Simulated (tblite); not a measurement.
**C4H3F3NO2: geometry relaxation**

System: C4H3F3NO2, multiplicity 2.
Method: GFN2-xTB geometry optimisation, gas phase (tblite 0.8.0).

It belongs to a series of runs on one base structure; here: H removed from N.

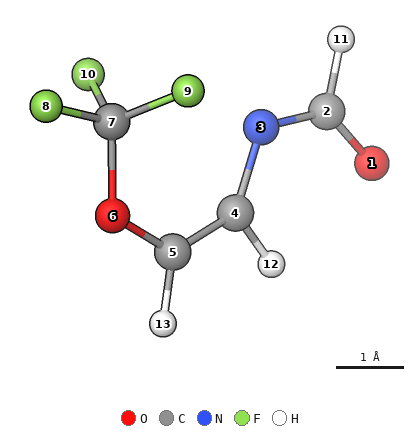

Figure 1. The structure as given in the input (ball-and-stick view, seen at a tilt; atoms are numbered from 1 in the order of the input).

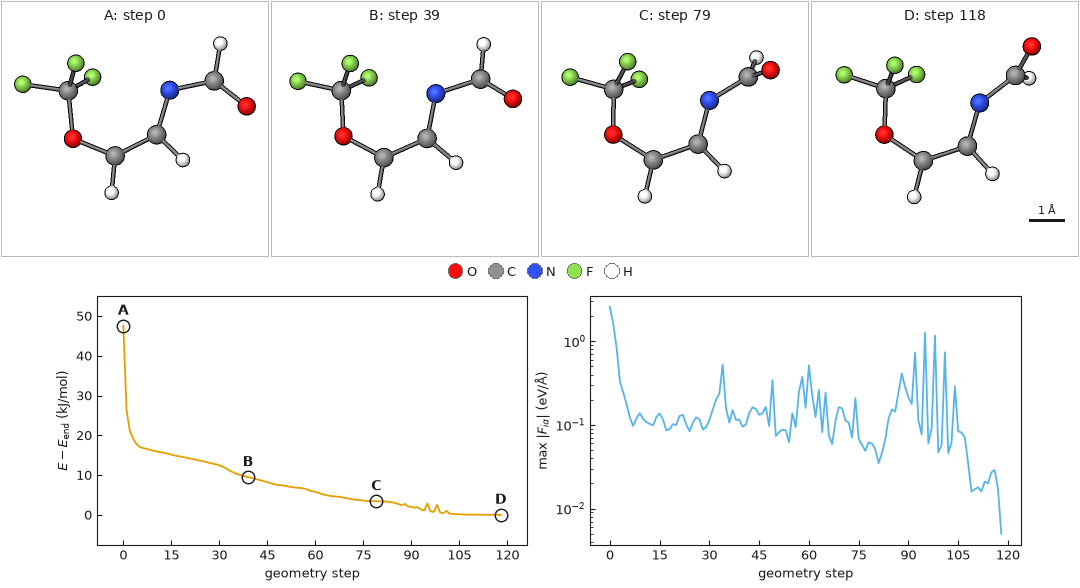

Figure 2. Frames of the relaxation (ball-and-stick view, seen at a tilt) above the curves, on which the letters mark them (steps are counted from 0).

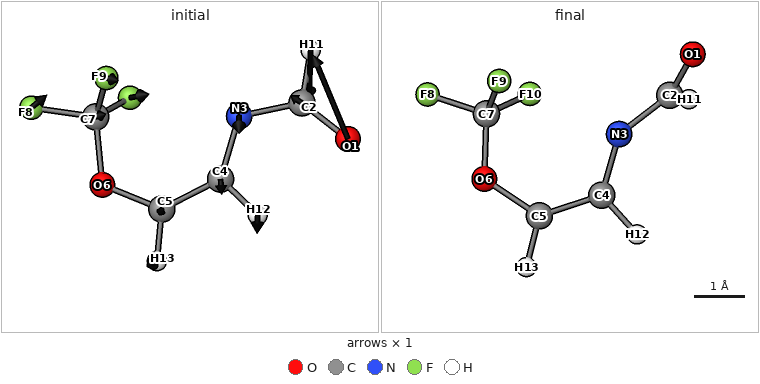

Figure 3. Before (left) and after (right) the relaxation, at one scale (ball-and-stick view, seen at a tilt). The black arrows give the displacements, at true length. After 118 geometry steps the energy has fallen by 47.5 kJ/mol. Largest force component: 2.6 eV/Å at the start, 0.005 eV/Å at the end. The largest move after the best rigid fit is that of O1, 1.90 Å. By element the largest moves are O 1.90 Å, H 1.34 Å, N 0.51 Å, F 0.51 Å, C 0.33 Å. Among the contacts that change: O6–C7 1.421 → 1.335 Å, O1–C2 1.243 → 1.200 Å, N3–C4 1.344 → 1.305 Å, C7–F8 1.363 → 1.330 Å. Among the angles that change: C2–N3–C4 116.6° → 141.3°, N3–C4–C5 132.0° → 124.9°, F9–C7–F10 112.5° → 107.4°. (Atoms are counted from 1 in the order of the input.)

These pictures come from the run below.

The input
```
{"job": {"kind": "relax", "xc": "GFN2-xTB", "basis": "xTB"}, "charge": 0, "multiplicity": 2}
O      3.117800     1.089600     0.108000
C      1.959200     1.483700     0.326500
N      0.808500     0.825700     0.363000
C      0.857400    -0.487200     0.079500
C     -0.099900    -1.438500     0.033400
O     -1.447400    -1.354500     0.216200
C     -2.036600    -0.103600     0.541700
F     -3.372000    -0.342100     0.677900
F     -1.634800     0.372900     1.742700
F     -1.930100     0.809400    -0.434000
H      1.782200     2.539800     0.569700
H      1.838600    -0.933200    -0.126200
H      0.152700    -2.461600    -0.202200
```

The first line tells a small driver script what to run in tblite; the rest is the geometry in Å.

Launch command:
```bash
OMP_NUM_THREADS=1 python <driver script> task.json out
```

Log
```
step      E/eV     max force
  0    -959.45961    2.640
  1    -959.67991    2.010
  2    -959.73243    0.866
  3    -959.75262    0.367
  4    -959.76645    0.324
  5    -959.77488    0.233
  6    -959.77801    0.168
  7    -959.77994    0.128
  8    -959.78221    0.141
  9    -959.78444    0.163
 10    -959.78644    0.132
 11    -959.78810    0.112
 12    -959.78968    0.108
 13    -959.79147    0.116
 14    -959.79349    0.142
 15    -959.79556    0.145
 16    -959.79755    0.124
 17    -959.79933    0.106
 18    -959.80089    0.095
 19    -959.80238    0.105
 20    -959.80398    0.109
 21    -959.80578    0.140
 22    -959.80770    0.148
 23    -959.80945    0.108
 24    -959.81107    0.099
 25    -959.81282    0.122
 26    -959.81494    0.149
 27    -959.81720    0.141
 28    -959.81914    0.122
 29    -959.82087    0.123
 30    -959.82310    0.144
 31    -959.82666    0.215
 32    -959.83081    0.238
 33    -959.83627    0.275
 34    -959.84031    0.540
 35    -959.84456    0.167
 36    -959.84706    0.123
 37    -959.85049    0.181
 38    -959.85205    0.162
 39    -959.85432    0.124
 40    -959.85614    0.136
 41    -959.85833    0.155
 42    -959.86044    0.153
 43    -959.86272    0.165
 44    -959.86502    0.175
 45    -959.86745    0.174
 46    -959.86997    0.142
 47    -959.87234    0.166
 48    -959.87429    0.105
 49    -959.87472    0.377
 50    -959.87640    0.083
 51    -959.87713    0.084
 52    -959.87937    0.121
 53    -959.88039    0.091
 54    -959.88142    0.080
 55    -959.88206    0.138
 56    -959.88324    0.117
 57    -959.88477    0.251
 58    -959.88813    0.383
 59    -959.89089    0.176
 60    -959.89228    0.547
 61    -959.89491    0.230
 62    -959.89808    0.129
 63    -959.90046    0.279
 64    -959.90208    0.096
 65    -959.90337    0.275
 66    -959.90437    0.092
 67    -959.90510    0.075
 68    -959.90604    0.126
 69    -959.90774    0.189
 70    -959.90910    0.189
 71    -959.91093    0.140
 72    -959.91235    0.136
 73    -959.91358    0.091
 74    -959.91383    0.285
 75    -959.91531    0.080
 76    -959.91590    0.066
 77    -959.91664    0.052
 78    -959.91680    0.072
 79    -959.91697    0.075
 80    -959.91708    0.068
 81    -959.91733    0.055
 82    -959.91775    0.064
 83    -959.91855    0.092
 84    -959.91984    0.144
 85    -959.92169    0.177
 86    -959.92430    0.155
 87    -959.92730    0.333
 88    -959.92395    0.563
 89    -959.93053    0.362
 90    -959.93165    0.244
 91    -959.93359    0.226
 92    -959.93261    0.988
 93    -959.93869    0.131
 94    -959.94120    0.098
 95    -959.92256    1.692
 96    -959.94350    0.070
 97    -959.94489    0.122
 98    -959.92611    1.559
 99    -959.94673    0.053
100    -959.94786    0.071
101    -959.94225    0.994
102    -959.94935    0.056
103    -959.95010    0.087
104    -959.95032    0.395
105    -959.95109    0.123
106    -959.95131    0.119
107    -959.95176    0.105
108    -959.95188    0.047
109    -959.95193    0.016
110    -959.95195    0.017
111    -959.95199    0.020
112    -959.95204    0.020
113    -959.95210    0.023
114    -959.95217    0.027
115    -959.95223    0.039
116    -959.95230    0.037
117    -959.95234    0.021
118    -959.95235    0.006
```

Trajectory as extended XYZ (Å, eV, eV/Å), 8 of the 119 frames kept, from step=0 to step=118
```
13
Properties=species:S:1:pos:R:3:forces:R:3 step=0 energy=-959.45961
O     3.1178    1.0896    0.1080   -1.9220   0.2640   0.2740
C     1.9592    1.4837    0.3265    2.5800   0.5500  -0.1080
N     0.8085    0.8257    0.3630   -1.0060  -1.8310  -0.2160
C     0.8574   -0.4872    0.0795    0.9930   0.5750   0.0690
C    -0.0999   -1.4385    0.0334   -1.1440  -0.1900   0.0530
O    -1.4474   -1.3545    0.2162   -0.5530   2.1780   0.4950
C    -2.0366   -0.1036    0.5417   -0.5260  -1.2160   0.0890
F    -3.3720   -0.3421    0.6779    1.1990   0.0880  -0.1520
F    -1.6348    0.3729    1.7427   -0.0920  -0.2930  -1.4190
F    -1.9301    0.8094   -0.4340    0.2950  -0.6460   0.9700
H     1.7822    2.5398    0.5697    0.0360   0.2430  -0.0440
H     1.8386   -0.9332   -0.1262    0.1670   0.2970  -0.0410
H     0.1527   -2.4616   -0.2022   -0.0260  -0.0180   0.0310
13
Properties=species:S:1:pos:R:3:forces:R:3 step=17 energy=-959.79933
O     3.0389    1.1136    0.1326   -0.0720   0.0550   0.0440
C     1.9154    1.5014    0.3457   -0.0110  -0.0500  -0.0320
N     0.7765    0.7223    0.3538    0.0390   0.0270   0.0270
C     0.9231   -0.5542    0.0674   -0.0250  -0.0260  -0.0130
C    -0.1081   -1.4638    0.0258    0.0310   0.0390   0.0030
O    -1.4366   -1.2714    0.2369    0.0840   0.0270  -0.0040
C    -2.0066   -0.0905    0.5474    0.0500  -0.0120  -0.0130
F    -3.3096   -0.3373    0.6684   -0.0140   0.0860   0.0170
F    -1.5966    0.4289    1.7004    0.0240  -0.0790  -0.0240
F    -1.8695    0.8449   -0.3883    0.0280  -0.0860  -0.0080
H     1.6703    2.5490    0.5665   -0.0160   0.0270  -0.0010
H     1.9248   -0.9376   -0.1538   -0.0740  -0.0740  -0.0170
H     0.0736   -2.5048   -0.2067   -0.0420   0.0680   0.0210
13
Properties=species:S:1:pos:R:3:forces:R:3 step=34 energy=-959.84031
O     3.0095    1.2194    0.3214    0.5250  -0.1240   0.0090
C     1.8404    1.4858    0.3627   -0.3240   0.1520   0.1480
N     0.7923    0.6389    0.4715   -0.1640   0.0000   0.0310
C     0.9042   -0.5982    0.0454    0.0070  -0.0360  -0.0210
C    -0.1233   -1.5052    0.0361    0.0740  -0.0590  -0.0640
O    -1.4503   -1.2857    0.2558    0.1480  -0.0440   0.0310
C    -1.9286   -0.0673    0.5537   -0.0100  -0.0140   0.0210
F    -3.2455   -0.1880    0.6682   -0.1420   0.0120   0.0070
F    -1.4840    0.4165    1.7088   -0.0450   0.0440  -0.0400
F    -1.7071    0.8370   -0.4017    0.0220   0.0160   0.0790
H     1.4633    2.5201    0.4045   -0.0060   0.2110  -0.1140
H     1.8806   -0.9320   -0.3183   -0.0420  -0.1230  -0.0580
H     0.0441   -2.5409   -0.2122   -0.0450  -0.0370  -0.0280
13
Properties=species:S:1:pos:R:3:forces:R:3 step=51 energy=-959.87713
O     3.0291    1.2880    0.5992    0.0150   0.0590   0.0360
C     1.8625    1.4942    0.3840   -0.0190  -0.0820   0.0060
N     0.8316    0.6272    0.4319   -0.0330  -0.0130   0.0140
C     0.9129   -0.6053   -0.0075   -0.0150  -0.0430  -0.0240
C    -0.1237   -1.5056    0.0208   -0.0180   0.0140  -0.0630
O    -1.4257   -1.2959    0.3662   -0.0010   0.0200  -0.0170
C    -1.9303   -0.0746    0.6019    0.0000   0.0160   0.0070
F    -3.2544   -0.2008    0.6415   -0.0120  -0.0050   0.0310
F    -1.5556    0.4498    1.7643    0.0280  -0.0020   0.0010
F    -1.6588    0.8157   -0.3527   -0.0350  -0.0160  -0.0190
H     1.4591    2.5087    0.1846    0.0460   0.0520  -0.0140
H     1.8446   -0.9704   -0.4459    0.0250  -0.0020  -0.0030
H     0.0045   -2.5305   -0.2922    0.0200   0.0020   0.0460
13
Properties=species:S:1:pos:R:3:forces:R:3 step=67 energy=-959.90510
O     2.8505    1.5635    1.0973   -0.0180   0.0200   0.0060
C     1.8417    1.4959    0.4481   -0.0410  -0.0020  -0.0310
N     0.9278    0.5415    0.3384   -0.0590  -0.0060  -0.0090
C     0.9302   -0.6756   -0.1249   -0.0050  -0.0030   0.0060
C    -0.1493   -1.5262   -0.0525   -0.0080   0.0060  -0.0010
O    -1.4199   -1.2738    0.3904    0.0000  -0.0360  -0.0180
C    -1.8856   -0.0442    0.6355    0.0330  -0.0280  -0.0040
F    -3.2021   -0.1511    0.8001    0.0350   0.0370   0.0550
F    -1.3907    0.5082    1.7406   -0.0430   0.0270   0.0220
F    -1.6931    0.8217   -0.3633    0.0420  -0.0210  -0.0120
H     1.4398    2.4001   -0.0853    0.0530  -0.0390  -0.0050
H     1.8132   -1.0901   -0.6158    0.0040   0.0180   0.0510
H    -0.0671   -2.5694   -0.3124    0.0080   0.0260  -0.0590
13
Properties=species:S:1:pos:R:3:forces:R:3 step=84 energy=-959.91984
O     2.6838    1.6864    1.2543   -0.0500  -0.0030  -0.0880
C     1.8057    1.4904    0.4584   -0.0380   0.1190   0.0710
N     0.9269    0.5113    0.3374    0.0820  -0.0530  -0.0560
C     0.9215   -0.6960   -0.1464    0.0500  -0.0130   0.0810
C    -0.1653   -1.5364   -0.0930   -0.0270   0.0340  -0.0590
O    -1.4160   -1.2756    0.4029   -0.0310  -0.0060  -0.0400
C    -1.8417   -0.0359    0.6670   -0.0190  -0.0140   0.0090
F    -3.1553   -0.1068    0.8752    0.0550   0.0290   0.0210
F    -1.3029    0.5071    1.7565   -0.0540  -0.0100   0.0210
F    -1.6560    0.8252   -0.3391   -0.0020  -0.0250   0.0040
H     1.4882    2.3120   -0.2489    0.0600  -0.0850   0.0270
H     1.8168   -1.1221   -0.6019   -0.0250   0.0370  -0.0170
H    -0.1100   -2.5591   -0.4263   -0.0010  -0.0100   0.0260
13
Properties=species:S:1:pos:R:3:forces:R:3 step=101 energy=-959.94225
O     2.3115    2.1303    1.3201   -0.4540  -0.4880  -0.7370
C     1.7520    1.4921    0.4569    0.2420   0.3740   0.3710
N     1.0507    0.3874    0.4894    0.0850   0.1740  -0.0170
C     0.9355   -0.7478   -0.1442   -0.0110  -0.0570   0.0440
C    -0.2043   -1.5066   -0.2036    0.0230   0.0100   0.0040
O    -1.4638   -1.2233    0.2695    0.0320   0.1020   0.0480
C    -1.7934   -0.0189    0.7482    0.0350   0.0060  -0.0050
F    -3.1075   -0.0149    0.9514    0.0250   0.0040  -0.0110
F    -1.2217    0.2858    1.9140   -0.0310  -0.0410  -0.0940
F    -1.5279    0.9844   -0.1008   -0.0060  -0.0620   0.0590
H     1.6474    1.9415   -0.5915    0.0780  -0.0680   0.3500
H     1.8179   -1.2102   -0.5887   -0.0190   0.0030  -0.0140
H    -0.2007   -2.4993   -0.6246    0.0010   0.0420   0.0050
13
Properties=species:S:1:pos:R:3:forces:R:3 step=118 energy=-959.95235
O     2.2739    2.1367    1.3054   -0.0030   0.0030  -0.0040
C     1.7310    1.4927    0.4513    0.0030  -0.0010   0.0040
N     1.0542    0.3772    0.4824   -0.0050  -0.0010  -0.0020
C     0.9406   -0.7625   -0.1426    0.0030   0.0020   0.0010
C    -0.2038   -1.5111   -0.2045   -0.0010  -0.0010   0.0010
O    -1.4604   -1.2128    0.2656   -0.0010   0.0020   0.0030
C    -1.7775   -0.0104    0.7513    0.0000   0.0020   0.0010
F    -3.0926    0.0073    0.9485    0.0030   0.0020  -0.0020
F    -1.2075    0.2743    1.9204   -0.0010  -0.0030  -0.0030
F    -1.4983    0.9969   -0.0853   -0.0030  -0.0020   0.0010
H     1.6256    1.9416   -0.5820    0.0040   0.0000   0.0040
H     1.8210   -1.2282   -0.5864   -0.0010   0.0010  -0.0040
H    -0.2105   -2.5014   -0.6279    0.0010  -0.0040   0.0000
```

Summary

```json
{"quantity": "outcome", "value": "converged"}
{"quantity": "total energy", "value": "−959.9524 eV"}
{"quantity": "hardware", "value": "1 CPU thread, shared host"}
{"quantity": "peak memory", "value": "0.18 GiB"}
```

Time and hardware: the GFN2-xTB geometry optimisation behind this (13 atoms in its input) took 0.49 s of wall time on one thread of AMD EPYC 9R45. The machine was shared with other jobs.
